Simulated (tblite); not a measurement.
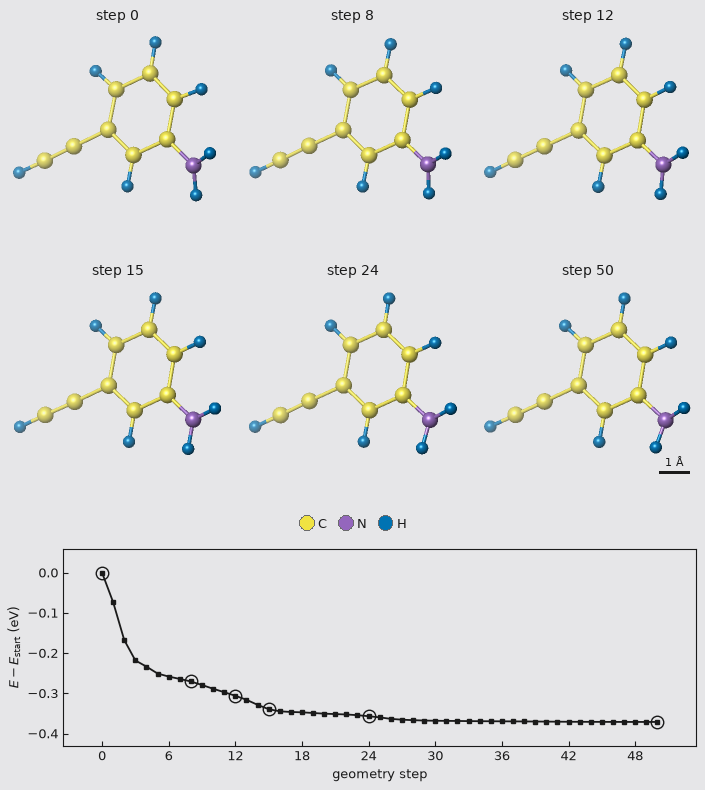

Frames of a relaxation of C$_{8}$H$_{7}$N, marked on the history of the run. The picture is a ball-and-stick view, seen at a tilt.

Level of theory: GFN2-xTB geometry optimisation, gas phase (tblite 0.8.0). 

Q: Describe the path.

A: Over 50 geometry steps the energy falls by 0.371 eV. The atom that moves furthest after the best rigid fit is an H atom (0.51 Å). By element the largest moves are H 0.51 Å, N 0.15 Å, C 0.07 Å. Among the contacts that change: C–N 1.435 → 1.380 Å, H–N 1.050 → 1.007 Å, C–C 1.222 → 1.200 Å, C–C 1.400 → 1.382 Å. Bond angles that change, for instance: C–N–H 122.6° → 116.4°, H–N–H 120.7° → 114.6°, C–C–H 123.2° → 119.5°. From step 0 to 8: an H atom moves most (0.11 Å), energy −0.271 eV. From step 8 to 12: an H atom moves most (0.13 Å), energy −0.035 eV. From step 12 to 15: an H atom moves most (0.15 Å), energy −0.033 eV. From step 15 to 24: an H atom moves most (0.10 Å), energy −0.017 eV. From step 24 to 50: H atoms move most (0.07 Å), energy −0.014 eV.

| step | E − E(0), eV |
| --- | --- |
| 0 | 0.0000 |
| 1 | -0.0735 |
| 2 | -0.1676 |
| 3 | -0.2183 |
| 4 | -0.2337 |
| 5 | -0.2509 |
| 6 | -0.2584 |
| 7 | -0.2643 |
| 8 | -0.2706 |
| 9 | -0.2794 |
| 10 | -0.2887 |
| 12 | -0.3061 |
| 14 | -0.3286 |
| 16 | -0.3448 |
| 18 | -0.3473 |
| 21 | -0.3516 |
| 23 | -0.3544 |
| 25 | -0.3598 |
| 27 | -0.3656 |
| 29 | -0.3678 |
| 31 | -0.3686 |
| 33 | -0.3692 |
| 35 | -0.3695 |
| 37 | -0.3699 |
| 39 | -0.3702 |
| 42 | -0.3708 |
| 44 | -0.3710 |
| 46 | -0.3711 |
| 48 | -0.3712 |
| 50 | -0.3712 |

The GFN2-xTB geometry optimisation behind this (16 atoms in its input) took 0.31 s (wall time) on one thread of Arm Neoverse V1, with a peak memory of 0.18 GiB. The host was shared with other jobs, which can slow a run.
